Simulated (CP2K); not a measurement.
# A workflow on C12H30NO3SiTa (SMILES CC(C)[O][Ta](=[N][Si](C)(C)C)([O]C(C)C)[O]C(C)C)

Wanted: a geometry optimisation (GFN1-xTB), then molecular dynamics (GFN1-xTB) of C12H30NO3SiTa. 

The results are computed with CP2K 2026.2.

3 further runs of the same task are left out: 1 that didn't finish, 2 set aside as unsound or not needed.

### 1 The structure to begin with

The species is C12H30NO3SiTa (48 atoms), meant as a singlet with charge 0. SMILES: `CC(C)[O][Ta](=[N][Si](C)(C)C)([O]C(C)C)[O]C(C)C`. Geometry: a GFN2-xTB relaxation, a rough one for these elements and not checked as a minimum. This is one conformer, not always the lowest. The run starts from this shape.

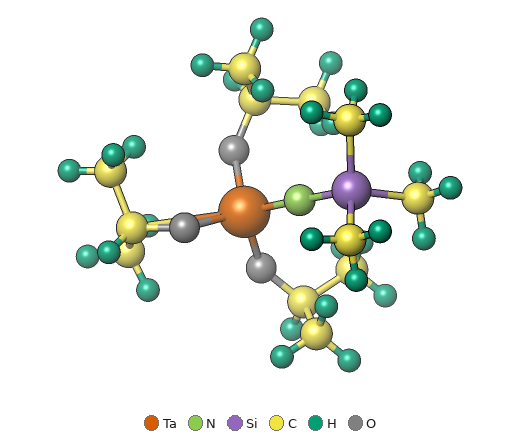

Viewed from a chosen angle; tantalum orange, nitrogen green, silicon purple, carbon yellow, hydrogen teal, oxygen grey.

### 2 A structure relaxation at GFN1-xTB (run 1)

Input file run.inp:

```
&GLOBAL
  PROJECT_NAME run
  RUN_TYPE GEO_OPT
  PRINT_LEVEL LOW
&END GLOBAL
&FORCE_EVAL
  METHOD QS
  &DFT
    CHARGE 0
    MULTIPLICITY 1
    &QS
      METHOD XTB
      EPS_DEFAULT 1.0E-10
      &XTB
        GFN_TYPE 1
        CHECK_ATOMIC_CHARGES F
      &END XTB
    &END QS
    &POISSON
      PERIODIC NONE
      POISSON_SOLVER ANALYTIC
    &END POISSON
    # self-consistent field
    &SCF
      SCF_GUESS ATOMIC
      EPS_SCF 1.0E-07
      MAX_SCF 40
      &OT ON
        MINIMIZER CG
        PRECONDITIONER FULL_SINGLE_INVERSE
      &END OT
      &OUTER_SCF
        EPS_SCF 1.0E-07
        MAX_SCF 10
      &END OUTER_SCF
    &END SCF
    &PRINT
      &MOMENTS
        PERIODIC F
        REFERENCE COM
        MAX_MOMENT 1
      &END MOMENTS
      &MULLIKEN OFF
      &END MULLIKEN
      &HIRSHFELD OFF
      &END HIRSHFELD
    &END PRINT
  &END DFT
  &SUBSYS
    &CELL
      ABC [angstrom] 17 15.9 15
      PERIODIC NONE
    &END CELL
    &COORD
      Ta     0.821200    -0.407590    -0.334240
      N     -0.880990     0.258430    -0.329160
      Si    -2.482840     0.859580    -0.339290
      C     -2.492650     2.777420    -0.250640
      C     -3.411360     0.317030    -1.925430
      C     -3.470970     0.209020     1.177460
      H     -2.100480     3.136340     0.695780
      H     -3.499120     3.169330    -0.358230
      H     -1.885990     3.203610    -1.043140
      H     -4.389930     0.781630    -1.993370
      H     -3.553760    -0.758590    -1.952370
      H     -2.847530     0.593490    -2.809980
      H     -2.959370     0.423870     2.110730
      H     -3.620480    -0.864630     1.123450
      H     -4.451220     0.672600     1.227410
      O      1.484570    -0.251380    -2.099800
      C      2.820260    -0.366310    -2.475840
      C      3.540970     0.966950    -2.240380
      C      3.502290    -1.492400    -1.688300
      H      2.853300    -0.608510    -3.553600
      H      3.492520     1.217690    -1.179640
      H      4.582010     0.901830    -2.548630
      H      3.048580     1.754870    -2.806820
      H      2.918950    -2.408970    -1.782600
      H      3.565850    -1.220190    -0.632860
      H      4.506850    -1.673880    -2.065820
      O      1.856950     0.579630     0.907000
      C      1.700540     1.679400     1.757100
      C      1.404420     2.937350     0.932900
      C      0.567190     1.412210     2.752620
      H      2.648420     1.816040     2.309040
      H      0.505060     2.758150     0.343650
      H      1.254950     3.792950     1.586440
      H      2.232030     3.150270     0.258860
      H      0.787510     0.517810     3.332210
      H     -0.352490     1.251100     2.190260
      H      0.447830     2.254250     3.429630
      O      0.794960    -2.208550     0.247660
      C     -0.141950    -3.146950     0.686170
      C     -0.796660    -2.657380     1.982110
      C     -1.199600    -3.374760    -0.399340
      H      0.393610    -4.094050     0.881030
      H     -1.282840    -1.703010     1.781060
      H     -1.526660    -3.379570     2.338630
      H     -0.037230    -2.513080     2.748250
      H     -0.724520    -3.730820    -1.311660
      H     -1.690610    -2.423910    -0.607230
      H     -1.931590    -4.108370    -0.071060
    &END COORD
    &TOPOLOGY
      &CENTER_COORDINATES
      &END CENTER_COORDINATES
    &END TOPOLOGY
  &END SUBSYS
&END FORCE_EVAL
# ionic moves
&MOTION
  &GEO_OPT
    OPTIMIZER BFGS
    MAX_ITER 100
    MAX_FORCE 4.5E-04
    RMS_FORCE 3.0E-04
  &END GEO_OPT
  &PRINT
    &TRAJECTORY
      &EACH
        GEO_OPT 1
      &END EACH
    &END TRAJECTORY
    &FORCES ON
      &EACH
        GEO_OPT 1
      &END EACH
    &END FORCES
    &RESTART OFF
    &END RESTART
    &RESTART_HISTORY OFF
    &END RESTART_HISTORY
  &END PRINT
&END MOTION
```

On the command line:

```
$ OMP_NUM_THREADS=1 cp2k.psmp run.inp > run.out
```

Standard output:

```text
CP2K| version string:                                       CP2K version 2026.2
[...]
 GLOBAL| Method name                                                        CP2K
[...]
 GLOBAL| Run type                                                        GEO_OPT
[...]
                             - Atoms:                                         48
[...]
                             - Spherical basis functions:                    142
[...]
 Number of electrons:                                                        110
[...]
     1 OT CG       0.80E-01    0.0     0.04703193       -62.3474636890 -6.23E+01
[...]
  *** SCF run converged in    17 steps ***
[...]
 ENERGY| Total FORCE_EVAL ( QS ) energy [hartree]            -62.906113177622053
[...]
 OPT| Step number                                                              0
[...]
 OPT| Total energy [hartree]                                      -62.9061131776
[...]
 OPT| Step number                                                             43
[...]
 OPT| Total energy [hartree]                                      -62.9105913525
[...]
 OPT| Step number                                                             44
[...]
 OPT| Total energy [hartree]                                      -62.9105919040
[...]
 ***                    GEOMETRY OPTIMIZATION COMPLETED                      ***
[...]
     7 OT CG       0.12E+00    0.0     0.00000007       -62.9105919040 -8.97E-12
  *** SCF run converged in     7 steps ***
[...]
 TB_DIPOLE| Moment [Debye]          2.91261586      -0.98196086       0.87972481
 TB_DIPOLE| Derivative [a.u.]       0.00000000       0.00000000       0.00000000
 ENERGY| Total FORCE_EVAL ( QS ) energy [hartree]            -62.910591903998935
[...]
```

It took 11 s on 1 thread of Intel Xeon Platinum 8488C (Sapphire Rapids), shared host; peak memory 0.2 GiB.

The path in brief:

| step | energy from the first frame kept (eV) |
| --- | --- |
| 0 | 0.0000 |
| 2 | -0.1003 |
| 4 | -0.1096 |
| 6 | -0.1117 |
| 8 | -0.1146 |
| 10 | -0.1162 |
| 12 | -0.1177 |
| 14 | -0.1193 |
| 16 | -0.1197 |
| 18 | -0.1199 |
| 20 | -0.1201 |
| 22 | -0.1204 |
| 24 | -0.1206 |
| 26 | -0.1209 |
| 28 | -0.1211 |
| 30 | -0.1212 |
| 32 | -0.1213 |
| 34 | -0.1214 |
| 36 | -0.1216 |
| 38 | -0.1217 |
| 40 | -0.1218 |
| 42 | -0.1218 |
| 44 | -0.1219 |

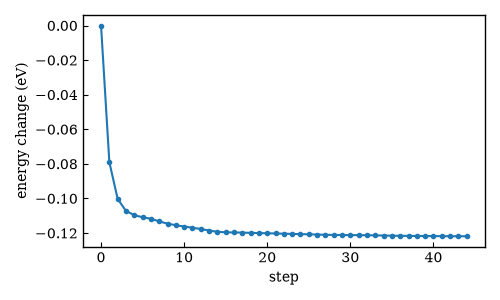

Energy along the run.

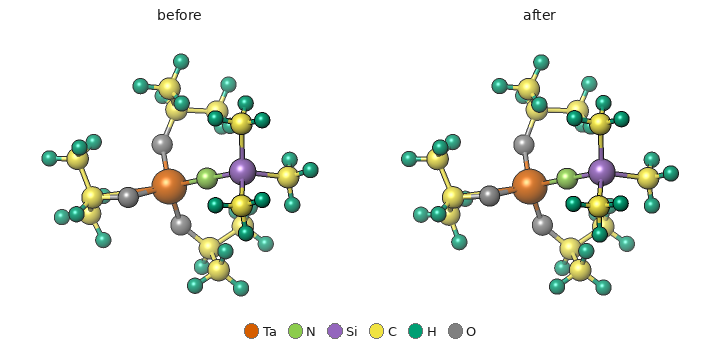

Before and after, at one scale.

After the run. Some bond lengths: Ta1–N2 1.824 Å, N2–Si3 1.704 Å, Si3–C4 1.927 Å, Si3–C5 1.925 Å, Si3–C6 1.929 Å, Ta1–O16 1.857 Å, O16–C17 1.388 Å, C17–C18 1.535 Å, C17–C19 1.536 Å, Ta1–O27 1.845 Å, O27–C28 1.392 Å, C28–C29 1.535 Å, C28–C30 1.534 Å, Ta1–O38 1.847 Å, O38–C39 1.391 Å, C39–C40 1.535 Å. Some angles: Ta1–N2–Si3 178.9°, N2–Ta1–O16 106.0°, N2–Ta1–O27 107.3°, N2–Ta1–O38 107.4°, O16–Ta1–O27 111.6°, O16–Ta1–O38 112.8°, O27–Ta1–O38 111.4°, N2–Si3–C4 110.5°, N2–Si3–C5 110.1°, N2–Si3–C6 111.2°.

### 3 Molecular dynamics at GFN1-xTB (NVE dynamics) (run 2)

Input file job.py:

```python
import numpy as np
from ase import Atoms
from ase.calculators.cp2k import CP2K
from ase import units
from ase.md.verlet import VelocityVerlet
from ase.md.velocitydistribution import MaxwellBoltzmannDistribution, Stationary, ZeroRotation

atoms = Atoms(['Ta', 'N', 'Si', 'C', 'C', 'C', 'H', 'H', 'H', 'H', 'H', 'H', 'H', 'H', 'H', 'O', 'C', 'C', 'C', 'H', 'H', 'H', 'H', 'H', 'H', 'H', 'O', 'C', 'C', 'C', 'H', 'H', 'H', 'H', 'H', 'H', 'H', 'O', 'C', 'C', 'C', 'H', 'H', 'H', 'H', 'H', 'H', 'H'],
              positions=[(9.272114, 7.680578, 7.297537),
                         (7.575633, 8.349173, 7.274660),
                         (5.983073, 8.953473, 7.227294),
                         (5.989076, 10.878280, 7.310727),
                         (5.118629, 8.410055, 5.595012),
                         (4.944778, 8.297399, 8.714375),
                         (6.417747, 11.258806, 8.244284),
                         (4.983664, 11.306829, 7.240856),
                         (6.571473, 11.331511, 6.501200),
                         (4.086934, 8.769120, 5.518963),
                         (5.072174, 7.320730, 5.487284),
                         (5.638532, 8.779588, 4.704352),
                         (5.383334, 8.562472, 9.682662),
                         (4.845915, 7.206601, 8.713271),
                         (3.924431, 8.695090, 8.722791),
                         (9.923333, 7.880835, 5.569576),
                         (11.213763, 7.769755, 5.071292),
                         (11.950733, 9.099094, 5.286490),
                         (11.930111, 6.627265, 5.807295),
                         (11.184116, 7.543140, 3.987811),
                         (11.944789, 9.344107, 6.351624),
                         (12.981044, 9.035707, 4.938488),
                         (11.437199, 9.892111, 4.743635),
                         (11.414943, 5.686641, 5.608436),
                         (11.895881, 6.825755, 6.885174),
                         (12.969743, 6.538641, 5.495495),
                         (10.239442, 8.681139, 8.508916),
                         (10.133575, 9.786933, 9.347213),
                         (9.864802, 11.032192, 8.491701),
                         (8.992131, 9.546597, 10.343673),
                         (11.079968, 9.925628, 9.905263),
                         (9.004637, 10.838130, 7.846010),
                         (9.658033, 11.901117, 9.115011),
                         (10.730715, 11.241014, 7.863338),
                         (9.229331, 8.687004, 10.970913),
                         (8.075469, 9.331388, 9.788503),
                         (8.831874, 10.418652, 10.976014),
                         (9.162382, 5.912822, 7.820203),
                         (8.266310, 4.946402, 8.265926),
                         (7.652142, 5.419142, 9.590459),
                         (7.184258, 4.739231, 7.198383),
                         (8.799168, 3.990029, 8.433207),
                         (7.223689, 6.414058, 9.445707),
                         (6.872672, 4.737938, 9.928989),
                         (8.428791, 5.482657, 10.352850),
                         (7.640419, 4.355014, 6.285842),
                         (6.714666, 5.700683, 6.975498),
                         (6.423347, 4.039488, 7.541152)])
atoms.set_cell([17.1, 15.9, 15.0])
atoms.center()
inp = """
&FORCE_EVAL
    METHOD QUICKSTEP
    &DFT
        # Quickstep
        &QS
            METHOD XTB
            EPS_DEFAULT 1.0E-10
            &XTB
                GFN_TYPE 1
                CHECK_ATOMIC_CHARGES F
            &END XTB
        &END QS
        &POISSON
            PERIODIC NONE
            POISSON_SOLVER ANALYTIC
        &END POISSON
        &SCF
            SCF_GUESS ATOMIC
            EPS_SCF 1.0E-07
            MAX_SCF 100
            ADDED_MOS 2
            &DIAGONALIZATION
                ALGORITHM STANDARD
            &END DIAGONALIZATION
            &MIXING
                METHOD BROYDEN_MIXING
                ALPHA 0.4
                NBUFFER 8
            &END MIXING
            &SMEAR ON
                METHOD FERMI_DIRAC
                ELECTRONIC_TEMPERATURE [K] 300
            &END SMEAR
        &END SCF
        # extra output
        &PRINT
            &MOMENTS
                PERIODIC F
                REFERENCE COM
                MAX_MOMENT 1
            &END MOMENTS
            &MULLIKEN OFF
            &END MULLIKEN
            &HIRSHFELD OFF
            &END HIRSHFELD
        &END PRINT
    &END DFT
    &SUBSYS
    &END SUBSYS
&END FORCE_EVAL
"""
cp2k = CP2K(command="cp2k.psmp -s", label="run", inp=inp, basis_set=None, basis_set_file=None, potential_file=None, pseudo_potential=None, xc=None, cutoff=None, max_scf=None, charge=None, uks=False,
            force_eval_method=None, print_level="LOW", poisson_solver=None, stress_tensor=False)
atoms.calc = cp2k
MaxwellBoltzmannDistribution(atoms, temperature_K=300, rng=np.random.default_rng(2874))
Stationary(atoms)
ZeroRotation(atoms)
dyn = VelocityVerlet(atoms, timestep=1 * units.fs, trajectory="md.traj")
def report():
    print(f"{dyn.nsteps:4d} {atoms.get_potential_energy():16.6f} {atoms.get_kinetic_energy():10.6f} {atoms.get_temperature():8.1f}")
dyn.attach(report)
print("step   Epot/eV   Ekin/eV   T/K")
dyn.run(80)
```

On the command line:

```
$ OMP_NUM_THREADS=1 python job.py
```

Standard output:

```text
job.py:114: DeprecationWarning: Use thermalize_momenta
  MaxwellBoltzmannDistribution(atoms, temperature_K=300, rng=np.random.default_rng(2874))
--------------------------------------------------------------------------
MPI_ABORT was invoked on rank 0 in communicator MPI_COMM_WORLD
  Proc: [[16142,0],0]
  Errorcode: 1

NOTE: invoking MPI_ABORT causes Open MPI to kill all MPI processes.
You may or may not see output from other processes, depending on
exactly when Open MPI kills them.
--------------------------------------------------------------------------
step   Epot/eV   Ekin/eV   T/K
AssertionError
<dir> RuntimeWarning: CP2K-shell not ready, sending SIGTERM.
```

run.out:

```text
CP2K| version string:                                       CP2K version 2026.2
 CP2K| Input file name                                                   run.inp

 GLOBAL| Basis set file name                                           BASIS_SET
 GLOBAL| Potential file name                                           POTENTIAL
 GLOBAL| Coordinate file name                                      __STD_INPUT__
 GLOBAL| Method name                                                        CP2K
 GLOBAL| Project name                                                        run
 GLOBAL| Run type                                                   ENERGY_FORCE
 GLOBAL| FFT library                                                       FFTW3
 GLOBAL| Diagonalization library                                       ScaLAPACK
 GLOBAL| Global print level                                                  LOW
 GLOBAL| Total number of message passing processes                             1
 GLOBAL| Number of threads for this process                                    1
 GLOBAL| CPU model name                          Intel(R) Xeon(R) Platinum 8488C

 GENERATE|  Preliminary Number of Bonds generated:                             0
 GENERATE|  Achieved consistency in connectivity generation.

[... 15 lines left out ...]
 *** WARNING in qs_kind_types.F:2330 :: Information provided in the input ***
[... 108 lines left out ...]
 *** WARNING in qs_mo_occupation.F:754 :: Fermi-Dirac smearing includes ***
[... 41 lines left out ...]
 *** WARNING in qs_mo_occupation.F:754 :: Fermi-Dirac smearing includes ***
[... 29 lines left out ...]
 *** WARNING in qs_mo_occupation.F:754 :: Fermi-Dirac smearing includes ***
[... 30 lines left out ...]
 *** WARNING in qs_mo_occupation.F:754 :: Fermi-Dirac smearing includes ***
[... 30 lines left out ...]
 *** WARNING in qs_mo_occupation.F:754 :: Fermi-Dirac smearing includes ***
[... 29 lines left out ...]
 *** WARNING in qs_mo_occupation.F:754 :: Fermi-Dirac smearing includes ***
[... 29 lines left out ...]
 *** WARNING in qs_mo_occupation.F:754 :: Fermi-Dirac smearing includes ***
[... 32 lines left out ...]
 *** WARNING in qs_mo_occupation.F:754 :: Fermi-Dirac smearing includes ***
[... 4 lines left out ...]
  Leaving inner SCF loop after reaching   100 steps.

  Core Hamiltonian energy:                                    -54.11059992807741
  Repulsive potential energy:                                   0.68655465261166
  Electronic energy:                                            5.65850202289521
  DFTB3 3rd order energy:                                      -0.63032158485628
  Dispersion energy:                                           -0.02928816098496
  Correction for halogen bonding:                               0.00000000000000
  Electronic entropic energy:                                  -0.00026414743850
  Fermi energy:                                                -0.39897753038818

  Total energy:                                               -48.42615928201285
  Total energy (extrapolated to T->0):                        -48.42602720829360

 *******************************************************************************
 *   ___                                                                       *
 *  /   \                                                                      *
 * [ABORT]                                                                     *
 *  \___/     SCF run NOT converged. To continue the calculation regardless,   *
 *    |             please set the keyword IGNORE_CONVERGENCE_FAILURE.         *
 *  O/|                                                                        *
 * /| |                                                                        *
 * / \                                                            qs_scf.F:702 *
 *******************************************************************************

 ===== Routine Calling Stack =====

            4 scf_env_do_scf
            3 qs_energies
            2 qs_forces
            1 CP2K
```

It took 2.1 s on 1 thread of Intel Xeon Platinum 8488C (Sapphire Rapids), shared host; peak memory 0.2 GiB.

The run stopped without converging.

### 4 Summary of results

```
                                                  quantity                      value
                  run 1, GFN1-xTB: total energy at the end               -62.91059 Eh
run 1, GFN1-xTB: dipole moment (from atomic charges alone)                     3.20 D
                        run 1, GFN1-xTB: dispersion energy              -76.90 kJ/mol
                                           run 2, GFN1-xTB  no result (not converged)
```

The dipole (run 1, GFN1-xTB) comes from point charges on the atoms alone, without atomic dipoles, so it is partial. The optimisation (run 1, GFN1-xTB) took 44 steps and changed the energy by -0.122 eV. 1 of the 2 runs did not end normally.
